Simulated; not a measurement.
# Simulated STM of Cu(110)-(1x2)-Li, longbridge site

What would an STM show on Cu(110)-(1x2)-Li, longbridge site at several biases?

Method: plane-wave DFT, LDA, built-in PAW, in the first sound run; inputs show where later runs differ.

## (1) Set-up

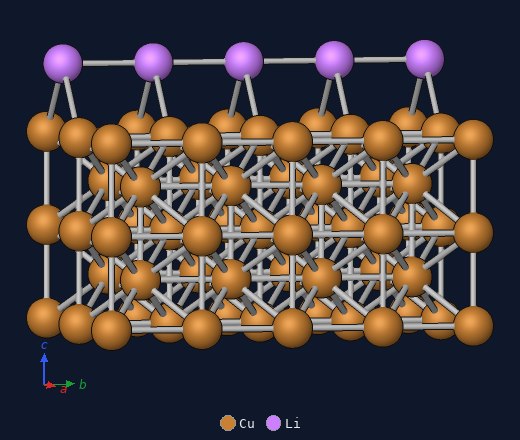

The cell as given, from the side, with the c axis up (copper orange, lithium purple). 1×4×1 cells are drawn. Some periodic images of atoms are drawn too.

The cell holds 11 atoms: 10 Cu and 1 Li. Cell: a = 7.220 Å, b = 2.553 Å, c = 24.048 Å, α = 90.0°, β = 90.0°, γ = 90.0°. Vacuum lies along c.

## (2) Relaxing the slab

The structure is relaxed first, because levels and dipoles at a surface follow the positions of the outer atoms.

input.yaml

```yaml
crystal:
  lattice:
    - [7.22, 0.0, 0.0]
    - [0.0, 2.5526554801, 0.0]
    - [0.0, 0.0, 24.0475712414]
  atoms:
    - { symbol: Cu, position: [0.0, 0.0, 0.3534660492] }
    - { symbol: Cu, position: [0.5, 0.0, 0.3534660492] }
    - { symbol: Cu, position: [0.25, 0.5, 0.4065411697] }
    - { symbol: Cu, position: [0.75, 0.5, 0.4065411697] }
    - { symbol: Cu, position: [0.0, 0.0, 0.4596162901] }
    - { symbol: Cu, position: [0.5, 0.0, 0.4596162901] }
    - { symbol: Cu, position: [0.25, 0.5, 0.5126914106] }
    - { symbol: Cu, position: [0.75, 0.5, 0.5126914106] }
    - { symbol: Cu, position: [0.0, 0.0, 0.565766531] }
    - { symbol: Cu, position: [0.5, 0.0, 0.565766531] }
    - { symbol: Li, position: [0.25, 0.0, 0.6465339508] }
kpoints:
  mp_grid: { grid: [4, 11, 1] }
hamiltonian:
  xc: lda
scf:
  occupations: { method: fermi_dirac, width: 0.1 }
  convergence: { dr2_threshold: 1.0e-08 }
efield:
  axis: 3
  dipole_correction: true
  ramp_position: 0.97
  ramp_width: 0.06
relax:
  f_tol: 0.015
  max_steps: 90
  constraints: [{ sites: [0, 1, 2, 3] }]
output:
  write_potential: true
  write_density: true
  volumetric_format: npy
```

Run with:

```sh
dft run input.yaml --threads 4 --pin off --max-ram 6144MiB --backend cpu --events-out ev --progress --plain --runs-dir out
```

Numbers of over 12 decimals in the logs are rounded to 6 here.

The log of the run:

```text
Engine: dft, x86_64-unknown-linux-gnu
Pseudopotentials: kind: paw
Pseudopotential: Cu, paw, valence charge 19, recommended cutoff 420 eV (normal), Cu.paw
Pseudopotential: Li, paw, valence charge 3, recommended cutoff 420 eV (normal), Li.paw
Functional definition: SPW92
  exchange = slater_x
  correlation = pw_c
Crystal: 11 atoms, lattice volume = 443.201 Å³
Basis set: ecut = 420 eV, 8697 PW (Γ)
Bands: 116, of which v1, the nominal top of the filled ones, is band 97 counted from 1 (96 counted from 0)
Symmetry: 4 space group operations
Space group: Pmm2 (ITA 25), of the structure as read, at distance tolerance 7.6e-5 Å
k-points: 18 of 44
Non-local potential: Cu, projectors of the file, l = 0: 3, l = 1: 2, l = 2: 3, l = 3: 1
Non-local potential: Li, projectors of the file, l = 0: 3, l = 1: 2, l = 2: 1
PAW form: soft (Blöchl's): semilocal exchange-correlation on the pseudo side does not see the compensation charge
PAW frozen core: Cu, regenerated for the run's functional, and the local potential with it (the file was generated under x = pbe(κ = 0.804, μ = 0.219515), c = pbe(β = 0.066725))
PAW one-centre angular grid: Cu, 590 points (default); XC on 64 Gauss nodes
PAW one-centre angular grid: Li, 110 points (default); XC on 64 Gauss nodes
Initial density: superposition of atomic densities (neutral atoms: chi_scale 0, normalization atom), corrected by the library's trained network
Initial wavefunctions: pseudopotential atomic-orbital guess
Functional: x = slater, c = lda
SCF iter   1: F=—  HF=-65753.767497 eV  |F-HF|=—  |Δ(HF+E_count)|=         —  Δρ=1.25e-2  dr2=3.92e-1  ethr=1.77e-3  p=0.153 e·Å  D=6.26e-2 V/Å  ΔV_dip=-1.51 eV  dr2_dipole=3.28e-6  V_vac-E_F(+/−)=3.10/4.60 eV  ⟨swp⟩=8.3  Hψ=9041  notcnv=0  defer=66
efield: sawtooth ramp at fractional position 0.9700 (set: `efield.ramp_position`, or a place that a band, a saddle search or an elastic batch's reference lends), width 0.0600; the density the first Hamiltonian is built on has a dipole p = 0.153 e·Å; the dipole correction subtracts the counter field D = 6.26e-2 V/Å, which shifts the + side's vacuum level by -1.51 eV against the − side's; the planar-averaged density in the ramp window peaks in size at 1.9e-6 e/Å³
preconditioner: auto → LDOS  [metal: Δε(μ)=0.003 eV  Ē_g=6.993 eV  σ=0.100 eV  W_gap=0.01  n_scr=78 (ndim 8)  ℏωp=18.6 eV  f_vac=0.644  D(μ)=5.24/eV (n_scr^D=28)  β→1.0]
SCF iter   2: F=—  HF=-65754.369189 eV  |F-HF|=—  |Δ(HF+E_count)|=   6.02e-1  Δρ=3.27e-2  dr2=2.56e0  ethr=2.03e-4  p=0.160 e·Å  D=6.54e-2 V/Å  ΔV_dip=-1.57 eV  dr2_dipole=1.41e-3  V_vac-E_F(+/−)=3.21/4.78 eV  ⟨swp⟩=3.0  Hψ=5258  notcnv=0  defer=131  recentre
SCF iter   3: F=—  HF=-65753.695657 eV  |F-HF|=—  |Δ(HF+E_count)|=   6.74e-1  Δρ=3.97e-3  dr2=4.31e-2  ethr=2.03e-4  p=0.154 e·Å  D=6.27e-2 V/Å  ΔV_dip=-1.51 eV  dr2_dipole=9.01e-4  V_vac-E_F(+/−)=3.16/4.66 eV  ⟨swp⟩=2.6  Hψ=4314  notcnv=0  defer=146
SCF iter   4: F=—  HF=-65753.687899 eV  |F-HF|=—  |Δ(HF+E_count)|=   7.76e-3  Δρ=7.34e-4  dr2=4.24e-3  ethr=2.23e-5  p=0.151 e·Å  D=6.16e-2 V/Å  ΔV_dip=-1.48 eV  dr2_dipole=5.88e-4  V_vac-E_F(+/−)=3.20/4.68 eV  ⟨swp⟩=2.0  Hψ=3082  notcnv=0  defer=146
SCF iter   5: F=—  HF=-65753.687728 eV  |F-HF|=—  |Δ(HF+E_count)|=   1.71e-4  Δρ=4.31e-4  dr2=1.65e-3  ethr=2.20e-6  p=0.149 e·Å  D=6.08e-2 V/Å  ΔV_dip=-1.46 eV  dr2_dipole=4.17e-4  V_vac-E_F(+/−)=3.22/4.69 eV  ⟨swp⟩=2.0  Hψ=2866  notcnv=0  defer=146
SCF iter   6: F=—  HF=-65753.687702 eV  |F-HF|=—  |Δ(HF+E_count)|=   2.55e-5  Δρ=2.27e-4  dr2=2.68e-4  ethr=8.54e-7  p=0.147 e·Å  D=6.02e-2 V/Å  ΔV_dip=-1.45 eV  dr2_dipole=6.11e-5  V_vac-E_F(+/−)=3.24/4.69 eV  ⟨swp⟩=2.0  Hψ=2718  notcnv=0  defer=146
SCF iter   7: F=—  HF=-65753.687699 eV  |F-HF|=—  |Δ(HF+E_count)|=   3.82e-6  Δρ=1.18e-4  dr2=5.18e-5  ethr=1.39e-7  p=0.146 e·Å  D=5.97e-2 V/Å  ΔV_dip=-1.44 eV  dr2_dipole=4.09e-6  V_vac-E_F(+/−)=3.26/4.69 eV  ⟨swp⟩=2.0  Hψ=2934  notcnv=0  defer=146
SCF iter   8: F=—  HF=-65753.687680 eV  |F-HF|=—  |Δ(HF+E_count)|=   1.83e-5  Δρ=2.45e-5  dr2=7.99e-6  ethr=2.68e-8  p=0.146 e·Å  D=5.96e-2 V/Å  ΔV_dip=-1.43 eV  dr2_dipole=1.12e-7  V_vac-E_F(+/−)=3.26/4.69 eV  ⟨swp⟩=2.0  Hψ=2931  notcnv=0  defer=146
SCF iter   9: F=—  HF=-65753.687762 eV  |F-HF|=—  |Δ(HF+E_count)|=   8.20e-5  Δρ=3.13e-5  dr2=3.50e-6  ethr=4.14e-9  p=0.145 e·Å  D=5.93e-2 V/Å  ΔV_dip=-1.43 eV  dr2_dipole=1.38e-8  V_vac-E_F(+/−)=3.27/4.69 eV  ⟨swp⟩=2.3  Hψ=3098  notcnv=0  defer=146
SCF iter  10: F=—  HF=-65753.687763 eV  |F-HF|=—  |Δ(HF+E_count)|=   3.56e-7  Δρ=3.22e-5  dr2=3.38e-6  ethr=1.82e-9  p=0.145 e·Å  D=5.93e-2 V/Å  ΔV_dip=-1.43 eV  dr2_dipole=7.64e-8  V_vac-E_F(+/−)=3.27/4.69 eV  ⟨swp⟩=2.0  Hψ=2958  notcnv=0  defer=146
SCF iter  11: F=—  HF=-65753.687762 eV  |F-HF|=—  |Δ(HF+E_count)|=   5.56e-7  Δρ=5.80e-6  dr2=3.45e-7  ethr=1.75e-9  p=0.145 e·Å  D=5.92e-2 V/Å  ΔV_dip=-1.42 eV  dr2_dipole=5.39e-8  V_vac-E_F(+/−)=3.27/4.69 eV  ⟨swp⟩=2.0  Hψ=2886  notcnv=0  defer=146
SCF iter  12: F=—  HF=-65753.687762 eV  |F-HF|=—  |Δ(HF+E_count)|=   1.55e-7  Δρ=3.27e-6  dr2=6.11e-8  ethr=1.79e-10  p=0.145 e·Å  D=5.92e-2 V/Å  ΔV_dip=-1.42 eV  dr2_dipole=5.17e-9  V_vac-E_F(+/−)=3.27/4.69 eV  ⟨swp⟩=2.0  Hψ=2973  notcnv=0  defer=146
SCF iter  13: F=—  HF=-65753.687762 eV  |F-HF|=—  |Δ(HF+E_count)|=   4.87e-8  Δρ=3.02e-6  dr2=2.80e-8  ethr=3.17e-11  p=0.145 e·Å  D=5.92e-2 V/Å  ΔV_dip=-1.42 eV  dr2_dipole=5.03e-10  V_vac-E_F(+/−)=3.27/4.69 eV  ⟨swp⟩=2.0  Hψ=2966  notcnv=0  defer=146
SCF iter  14: F=-65753.687762 eV  HF=-65753.687762 eV  |F-HF|=2.18e-8  |Δ(HF+E_count)|=   8.37e-9  Δρ=8.80e-7  dr2=3.10e-9  ethr=5.18e-12  p=0.145 e·Å  D=5.92e-2 V/Å  ΔV_dip=-1.42 eV  dr2_dipole=1.09e-10  V_vac-E_F(+/−)=3.27/4.69 eV  ⟨swp⟩=7.0  Hψ=13339  notcnv=0
SCF 1 converged in 14 iterations: F = -65753.687762 eV  dr2 = 3.10e-9
  greatest PAW one-centre occupation: 1.000 electrons in one spin orbital (limit 2), on the Cu atom at site 1 (counted from 0), in its partial waves of l = 0
relax step   1: F+E_penalty+E_count = -65753.68776230 eV  Δ(F+E_penalty+E_count) = +0.000e0 eV  max|allowed force component| = 7.161e-1 eV/Å  Δτ_max = 0.0000 Å  (14 SCF iters, accepted)
Initial density: handed on by an earlier stage of this run
Initial wavefunctions: those handed on with the density
iter 1 solved again at ethr=5.03e-5 eV; its pass at ethr=3.10e-3 eV (dr2=9.70e-2 eV) is discarded
[...]
relax step   6: F+E_penalty+E_count = -65754.33453289 eV  Δ(F+E_penalty+E_count) = -2.196e-2 eV  max|allowed force component| = 3.988e-2 eV/Å  Δτ_max = 0.1298 Å  (13 SCF iters, accepted)
SCF iter   1: F=—  HF=-65754.335082 eV  |F-HF|=—  |Δ(HF+E_count)|=         —  Δρ=3.46e-4  dr2=7.27e-4  ethr=3.46e-6  p=0.148 e·Å  D=6.06e-2 V/Å  ΔV_dip=-1.46 eV  dr2_dipole=4.93e-5  V_vac-E_F(+/−)=3.09/4.55 eV  ⟨swp⟩=2.4  Hψ=3820  notcnv=0  defer=118
efield: sawtooth ramp at fractional position 0.9700 (set: `efield.ramp_position`, or a place that a band, a saddle search or an elastic batch's reference lends), width 0.0600; the density the first Hamiltonian is built on has a dipole p = 0.148 e·Å; the dipole correction subtracts the counter field D = 6.06e-2 V/Å, which shifts the + side's vacuum level by -1.46 eV against the − side's; the planar-averaged density in the ramp window peaks in size at 6.0e-6 e/Å³
preconditioner: auto → LDOS  [metal: Δε(μ)=0.051 eV  Ē_g=7.453 eV  σ=0.100 eV  W_gap=0.13  n_scr=78 (ndim 8)  ℏωp=18.6 eV  f_vac=0.666  D(μ)=4.25/eV (n_scr^D=24)  β→1.0]
SCF iter   2: F=—  HF=-65754.334982 eV  |F-HF|=—  |Δ(HF+E_count)|=   9.97e-5  Δρ=2.60e-4  dr2=3.57e-4  ethr=3.76e-7  p=0.148 e·Å  D=6.04e-2 V/Å  ΔV_dip=-1.45 eV  dr2_dipole=1.50e-8  V_vac-E_F(+/−)=3.09/4.55 eV  ⟨swp⟩=2.0  Hψ=3670  notcnv=0  defer=118
SCF iter   3: F=—  HF=-65754.334936 eV  |F-HF|=—  |Δ(HF+E_count)|=   4.63e-5  Δρ=2.44e-4  dr2=1.53e-4  ethr=1.85e-7  p=0.148 e·Å  D=6.03e-2 V/Å  ΔV_dip=-1.45 eV  dr2_dipole=1.94e-7  V_vac-E_F(+/−)=3.10/4.55 eV  ⟨swp⟩=2.1  Hψ=3681  notcnv=0  defer=118
SCF iter   4: F=—  HF=-65754.334912 eV  |F-HF|=—  |Δ(HF+E_count)|=   2.40e-5  Δρ=2.99e-5  dr2=5.30e-6  ethr=7.93e-8  p=0.148 e·Å  D=6.03e-2 V/Å  ΔV_dip=-1.45 eV  dr2_dipole=4.71e-7  V_vac-E_F(+/−)=3.10/4.55 eV  ⟨swp⟩=2.0  Hψ=3699  notcnv=0  defer=118
SCF iter   5: F=—  HF=-65754.334933 eV  |F-HF|=—  |Δ(HF+E_count)|=   2.10e-5  Δρ=1.70e-5  dr2=1.09e-6  ethr=2.75e-9  p=0.148 e·Å  D=6.03e-2 V/Å  ΔV_dip=-1.45 eV  dr2_dipole=1.22e-7  V_vac-E_F(+/−)=3.10/4.55 eV  ⟨swp⟩=3.1  Hψ=3537  notcnv=0  defer=118
SCF iter   6: F=—  HF=-65754.334934 eV  |F-HF|=—  |Δ(HF+E_count)|=   8.92e-7  Δρ=9.02e-6  dr2=3.68e-7  ethr=5.67e-10  p=0.148 e·Å  D=6.02e-2 V/Å  ΔV_dip=-1.45 eV  dr2_dipole=2.38e-8  V_vac-E_F(+/−)=3.10/4.55 eV  ⟨swp⟩=2.1  Hψ=3023  notcnv=0  defer=118
SCF iter   7: F=—  HF=-65754.334934 eV  |F-HF|=—  |Δ(HF+E_count)|=   4.23e-7  Δρ=3.75e-6  dr2=7.45e-8  ethr=1.91e-10  p=0.147 e·Å  D=6.02e-2 V/Å  ΔV_dip=-1.45 eV  dr2_dipole=3.51e-9  V_vac-E_F(+/−)=3.10/4.55 eV  ⟨swp⟩=2.0  Hψ=2924  notcnv=0  defer=118
SCF iter   8: F=—  HF=-65754.334934 eV  |F-HF|=—  |Δ(HF+E_count)|=   1.08e-7  Δρ=2.40e-6  dr2=2.98e-8  ethr=3.86e-11  p=0.147 e·Å  D=6.02e-2 V/Å  ΔV_dip=-1.45 eV  dr2_dipole=1.60e-9  V_vac-E_F(+/−)=3.10/4.55 eV  ⟨swp⟩=2.1  Hψ=3618  notcnv=0  defer=118
SCF iter   9: F=—  HF=-65754.334934 eV  |F-HF|=—  |Δ(HF+E_count)|=   3.46e-9  Δρ=1.31e-6  dr2=1.02e-8  ethr=1.54e-11  p=0.147 e·Å  D=6.02e-2 V/Å  ΔV_dip=-1.45 eV  dr2_dipole=3.66e-10  V_vac-E_F(+/−)=3.10/4.55 eV  ⟨swp⟩=2.2  Hψ=2983  notcnv=0  defer=118
SCF iter  10: F=-65754.334934 eV  HF=-65754.334934 eV  |F-HF|=2.43e-9  |Δ(HF+E_count)|=   4.10e-9  Δρ=8.90e-7  dr2=3.35e-9  ethr=5.18e-12  p=0.147 e·Å  D=6.02e-2 V/Å  ΔV_dip=-1.45 eV  dr2_dipole=1.37e-10  V_vac-E_F(+/−)=3.10/4.55 eV  ⟨swp⟩=8.9  Hψ=13129  notcnv=0
SCF 7 converged in 10 iterations: F = -65754.334934 eV  dr2 = 3.35e-9
relax step   7: F+E_penalty+E_count = -65754.33493405 eV  Δ(F+E_penalty+E_count) = -4.012e-4 eV  max|allowed force component| = 1.819e-3 eV/Å  Δτ_max = 0.0150 Å  (10 SCF iters, accepted)
NSCF: frozen V_eff on 18 k-points
the band table was solved once a step of the walk had ended and its energy, with any forces and stress, was formed, with the checks that follow a solve (10430 applications of the Hamiltonian). They found nothing against the state; the energy, forces and stress were not computed again (output.eigenvalues in the input reference)
WARN: The output density's exchange-correlation potential varies sharply where the density is thin. Do not read a vacuum level from v_tot or v_xc, or from such a field of the output density. On a cell that repeats whose density bears no net charge and no dipole along the vacuum's axis use v_es (v_loc + v_h of the components); under efield.dipole_correction with no amplitude use v_es + v_field, which holds any externa [...]
SCF converged after 10 iterations
Free energy (F): -65754.334934 eV
Harris-Foulkes:  -65754.334934 eV  (|F-HF|=2.43e-9)
Internal energy: -65754.200302 eV  (E = F + TS)
E sigma→0 (E₀):  -65754.267618 eV
Entropy (-TS):   -0.134632 eV (-12.239 meV/atom)
Fermi energy:    1.800449 eV
Dipole field:    D = 0.060157 V/Å  (p = 0.147342 e·Å, saw-weighted, corrected)
Work function:   Φ+ = 3.0993 eV   Φ− = 4.5459 eV
Levels:          The Fermi level and band energies are counted from a zero that moves with the ramp; work functions are not
--- Per-component energies (eV) ---
  E_band       = -6479.151919
  E_kinetic    = 3029.101180
  E_local      = -448110.375497  (includes V_loc(G=0)·N_el)
  E_nonlocal   = 3919.444774
  E_hartree    = 220191.975319
  E_xc         = -896.953893
  E_vxc        = -1163.309437  (∫ρ·V_xc dr)
  E_paw        = -15960.761079  (= ΣΔE_a)
  E_vpaw       = -4549.871012  (= ΣTr[D̂ρ^β])
  E_aug_tail   = 0.002065  (compensation charges beyond the density's cutoff)
  E_efield     = 0.004432  (sawtooth field / dipole correction)
  E_vefield    = 11.883658  (∫n·V_field dr)
  E_ewald      = 172068.865796
  E_core_change = 4.496601  (= ΣΔE_core)
  E_smearing   = -0.134632  (= −TS)
  E_closure    = -0.000000  (closes the sum)
  Σ components = -65754.334934   (vs F -65754.334934, Δ=0.00e0)
--- Forces (eV/Å), atoms counted from 1 ---
  atom   1  Cu    -0.01483593     0.00000000     0.71764060
  atom   2  Cu     0.01483593     0.00000000     0.71764060
  atom   3  Cu     0.00000000     0.00000000    -0.55911132
  atom   4  Cu     0.00000000     0.00000000    -0.87261507
  atom   5  Cu     0.00083711     0.00000000    -0.00066930
  atom   6  Cu    -0.00083711     0.00000000    -0.00066930
  atom   7  Cu     0.00000000     0.00000000    -0.00102344
  atom   8  Cu     0.00000000     0.00000000     0.00045097
  atom   9  Cu    -0.00181925     0.00000000    -0.00018561
  atom  10  Cu     0.00181925     0.00000000    -0.00018561
  atom  11  Li     0.00000000     0.00000000    -0.00122100
  max |Σ_I F_I| component: 5.15e-5 eV/Å
--- Band table (eV; the first three rows and the last of 18) ---
  k-point 0: bands = [... 93 lower, 0.2758, 0.2908, 0.2948, 0.3526, 0.4889, 1.4773, 1.8246, 1.8361, ... 15 higher]
  k-point 1: bands = [... 93 lower, 0.2086, 0.2671, 0.4368, 0.5392, 0.8471, 1.9351, 2.0749, 2.0781, ... 15 higher]
  k-point 2: bands = [... 93 lower, 0.3019, 0.3784, 0.6933, 0.9733, 1.4775, 2.4301, 2.6802, 3.0909, ... 15 higher]
  k-point 17: bands = [... 93 lower, 2.1178, 2.3698, 2.4886, 2.5385, 3.5483, 4.2085, 4.3210, 4.4909, ... 15 higher]
--- Relaxed structure (7 steps of the walk, 7 accepted, 0 SCFs on fresh bases) ---
  F+E_penalty+E_count = -65754.33493405 eV   max|allowed force component| = 1.819e-3 eV/Å
  atoms:
    - { symbol: Cu, position: [0.0, 0.0, 0.353466] }
    - { symbol: Cu, position: [0.5, 0.0, 0.353466] }
    - { symbol: Cu, position: [0.25, 0.5, 0.4065411697] }
    - { symbol: Cu, position: [0.750000, 0.5, 0.4065411697] }
    - { symbol: Cu, position: [0.00403083, 0.0, 0.453874] }
    - { symbol: Cu, position: [0.495969, 0.0, 0.453874] }
    - { symbol: Cu, position: [0.25, 0.5, 0.512577] }
    - { symbol: Cu, position: [0.750000, 0.5, 0.505354] }
    - { symbol: Cu, position: [-0.017509, 0.0, 0.552600] }
    - { symbol: Cu, position: [0.517509, 0.0, 0.552600] }
    - { symbol: Li, position: [0.25, 0.0, 0.608149] }
```

Elapsed: 2.5 min, on 4 threads of Intel Xeon Platinum 8124M at 3.00GHz (Skylake/Cascade Lake), shared host; peak memory 1.7 GiB.

The steps of the relaxation:

```
step  energy less that of the first step (eV)  largest force component (eV/Å)
   1                                   0.0000                          0.7161
   2                                  -0.1964                          0.6276
   3                                  -0.3972                          0.5600
   4                                  -0.5325                          0.4241
   5                                  -0.6248                          0.2221
   6                                  -0.6468                          0.0399
   7                                  -0.6472                          0.0018
```

The run keeps the 4 symmetry operations that it works with, so distortions that break them were not tested.

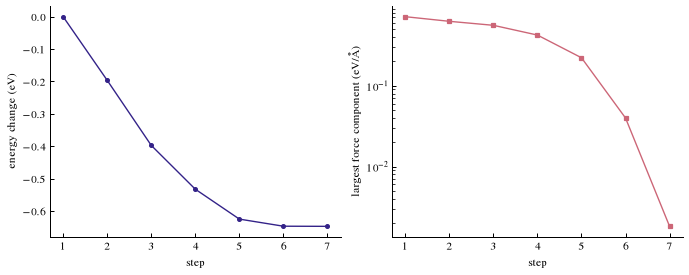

Energy and largest force along the relaxation.

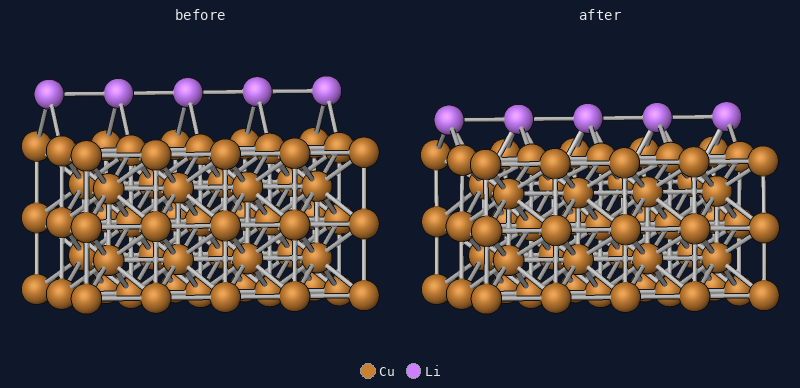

Before and after, at one scale.

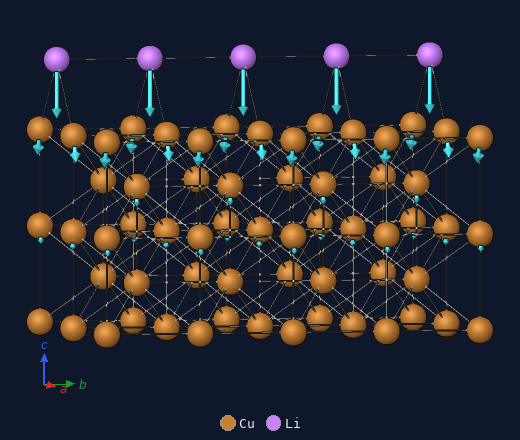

Displacements in the relaxation, exaggerated; the longest in the cell stands for 0.92 Å. 1×4×1 cells are drawn. Some periodic images of atoms are drawn too.

The atoms that moved most (Å):

```
atom      dx     dy      dz  length
Li11   0.000  0.000  -0.923   0.923
Cu10   0.126  0.000  -0.317   0.341
 Cu9  -0.126  0.000  -0.317   0.341
 Cu8   0.000  0.000  -0.176   0.176
 Cu6  -0.029  0.000  -0.138   0.141
 Cu5   0.029  0.000  -0.138   0.141
```

Numbers from this step:

```
energy at zero smearing        : -65754.2676 eV
work function, upper face      : 3.099 eV
work function, lower face      : 4.546 eV
dipole along the normal        : 0.1473 e·Å
step between the vacuum levels : -1.447 eV
```

The relaxation took 7 steps and lowered the energy by 0.65 eV; the largest force on the free atoms ends at 0.0018 eV/Å.

The work function of the upper face is 3.10 eV.

(Part 1 of 3 ends here.)

[Logs are printed without paths, hosts, clocks, repeated set-up lines and the standing remarks that a program may print on its own settings, such as how far it seeks lower states.]

[Hosts, paths, dates, database ids (printed as entryN), source tags and the programs' standing remarks are cut or masked in the printed files.]
